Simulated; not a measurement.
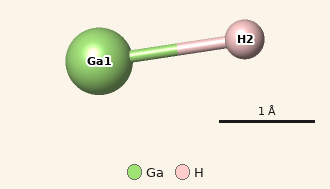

The starting structure (ball-and-stick view, seen at a tilt; atoms are numbered from 1 in the order of the input). Sticks mark near contacts. Bond lengths as drawn: Ga–H 1.59 Å.

## Run report: GaH, geometry relaxation

The run: geometry relaxation of GaH. Method and program: PBE0/def2-SVP, RKS.

Figures and captions count atoms from 1; the log counts them from 0 in places.

Log
```
The last accepted step is kept in runs//last_step.txt (removed where the run ends without a failure and the disk answers)
Functional definition: PBE0
  name "PBE0"
  parameter a = 0.25
  parameter kappa = 0.804
  parameter beta = 0.06672455060314922
  exchange = (1 - a)*pbe_x(kappa = kappa, mu = beta*pi^2/3) + a*exact_x
  correlation = pbe_c(beta = beta)
391 factors; integrals over basis functions are off by at most 1.9e-4 eV
mean field evaluation 1: about -52378.9858 eV, gradient 1.4e1 eV
mean field evaluation 2: about -52379.1937 eV, gradient 1.4e1 eV
mean field evaluation 4: about -52379.4441 eV, gradient 2.1e-1 eV
mean field evaluation 8: about -52379.4432 eV, gradient 1.5e-3 eV
mean field -52379.44317398 eV, -1924.9090325819 hartree, gradient 8.6e-6 eV, S^2 0.000000; 0 other end points of the search recorded, 0 dependent functions left out
the calculation of the forces begins
reference -52379.44319366 eV, -1924.9090333053 hartree; 16, 16 occupied and 21, 21 virtual orbitals, 391 factors
relax step   1: F+E_penalty+E_count = -52379.44317398 eV  Δ(F+E_penalty+E_count) = +0.000e0 eV  max|allowed force component| = 8.314e-1 eV/Å  Δτ_max = 0.0000 Å  (22 SCF iters, accepted)
these checks for a lower state are left out or cut short: starts, cluster_reference, orbital_swaps, neighbouring_geometries, increment
391 factors; integrals over basis functions are off by at most 2.2e-4 eV
mean field evaluation 16: about -52379.4828 eV, gradient 1.6e-2 eV
mean field -52379.48284914 eV, -1924.9104906173 hartree, gradient 5.7e-5 eV, S^2 0.000000; 0 other end points of the search recorded, 0 dependent functions left out
the calculation of the forces begins
reference -52379.48286894 eV, -1924.9104913450 hartree; 16, 16 occupied and 21, 21 virtual orbitals, 391 factors
relax step   2: F+E_penalty+E_count = -52379.48284914 eV  Δ(F+E_penalty+E_count) = -3.968e-2 eV  max|allowed force component| = 1.872e-1 eV/Å  Δτ_max = 0.0330 Å  (22 SCF iters, accepted)
these checks for a lower state are left out or cut short: starts, cluster_reference, orbital_swaps, neighbouring_geometries, increment
391 factors; integrals over basis functions are off by at most 2.2e-4 eV
mean field -52379.48541551 eV, -1924.9105849295 hartree, gradient 5.6e-5 eV, S^2 0.000000; 0 other end points of the search recorded, 0 dependent functions left out
the calculation of the forces begins
reference -52379.48543534 eV, -1924.9105856583 hartree; 16, 16 occupied and 21, 21 virtual orbitals, 391 factors
relax step   3: F+E_penalty+E_count = -52379.48541551 eV  Δ(F+E_penalty+E_count) = -2.566e-3 eV  max|allowed force component| = 2.869e-3 eV/Å  Δτ_max = 0.0113 Å  (22 SCF iters, accepted)
391 factors; integrals over basis functions are off by at most 2.2e-4 eV
mean field evaluation 32: about -52379.4848 eV, gradient 2.3e-1 eV
```

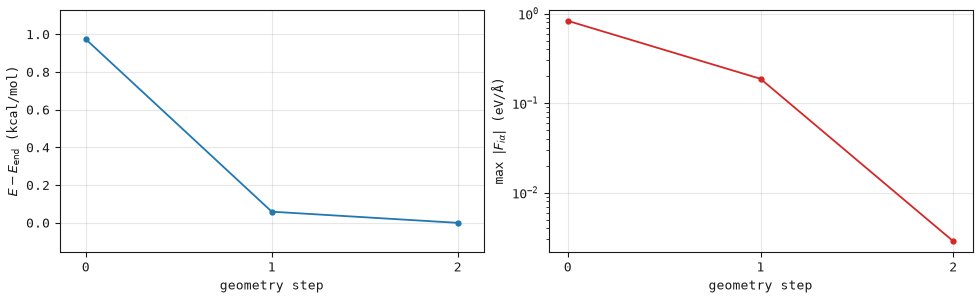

Progress of the relaxation, step by step (the first geometry is step 0 here and step 1 in the log).

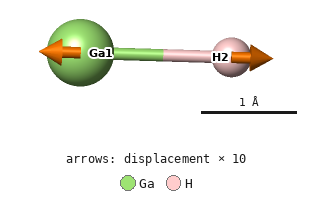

The starting structure with the displacements as orange arrows, magnified 10 times (ball-and-stick view, seen at a tilt). The two geometries are laid on each other by the best rigid fit. The largest moves after the best rigid fit, 0.044 Å, are those of Ga1 and H2. By element the largest moves are H 0.044 Å, Ga 0.044 Å. Among the contacts that change: Ga1–H2 1.594 → 1.683 Å. The energy falls by 0.97 kcal/mol in 2 geometry steps. The largest force component goes from 0.83 to 0.0029 eV/Å. (Atoms are counted from 1 in the order of the input.)

```
mean field -52379.48541551 eV, -1924.9105849295 hartree, gradient 5.6e-5 eV, S^2 0.000000; 1 other end points of the search recorded, 0 dependent functions left out
the calculation of the forces begins
reference -52379.48543534 eV, -1924.9105856583 hartree; 16, 16 occupied and 21, 21 virtual orbitals, 391 factors
Total energy: -52379.48543534 eV, -1924.9105856583 hartree
Atom 0 at     0.824048     0.746320     0.440564 Å, force     0.000671    -0.002869     0.001848 eV/Å
Atom 1 at     0.499652     2.134480    -0.453664 Å, force    -0.000671     0.002869    -0.001848 eV/Å
Dipole moment:     0.008319    -0.035599     0.022933 e Å
```

Trajectory as extended XYZ (Å, eV, eV/Å), 3 frames, from step=1 to step=3
```
2
Properties=species:S:1:pos:R:3:forces:R:3 step=1 energy=-52379.44317
Ga    0.8155    0.7829    0.4170    0.1943  -0.8314   0.5356
H     0.5082    2.0979   -0.4301   -0.1943   0.8314  -0.5356
2
Properties=species:S:1:pos:R:3:forces:R:3 step=2 energy=-52379.48285
Ga    0.8219    0.7556    0.4346    0.0437  -0.1872   0.1206
H     0.5018    2.1252   -0.4477   -0.0437   0.1872  -0.1206
2
Properties=species:S:1:pos:R:3:forces:R:3 step=3 energy=-52379.48542
Ga    0.8240    0.7463    0.4406    0.0007  -0.0029   0.0018
H     0.4997    2.1345   -0.4537   -0.0007   0.0029  -0.0018
```

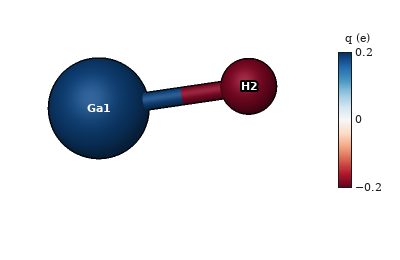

Mulliken charges, as the colour of each atom (ball-and-stick view, seen at a tilt; atoms are numbered from 1 in the order of the input). By element: Ga +0.19 and H −0.19 e.

The run was set up as follows.

Input file
```yaml
crystal:
  periodic: [false, false, false]
  atoms:
    - {symbol: Ga, position_ang: [0.815500, 0.782900, 0.417000]}
    - {symbol: H, position_ang: [0.508200, 2.097900, -0.430100]}
basis:
  gaussian: {orbitals: def2-SVP}
magnetization: {spin_polarized: false}
hamiltonian: {xc: pbe0}
relax: {}
```

Run as:
```bash
dft run molecule.yaml --threads 1 --pin off --max-ram 3480MiB --events-out events.jsonl --progress --plain --runs-dir runs
```

Key numbers

| quantity | value |
| --- | --- |
| outcome | converged |
| total energy | −1924.910586 hartree |
| basis functions | 37 |
| largest force | 0.003 eV/Å |
| SCF solution under orbital rotations | stable |
| dipole moment | 0.21 D |
| hardware | 1 thread of Arm Neoverse V1, 24 GiB of memory available, shared host |
| wall time | 2.2 s |
| peak memory | 0.084 GiB |
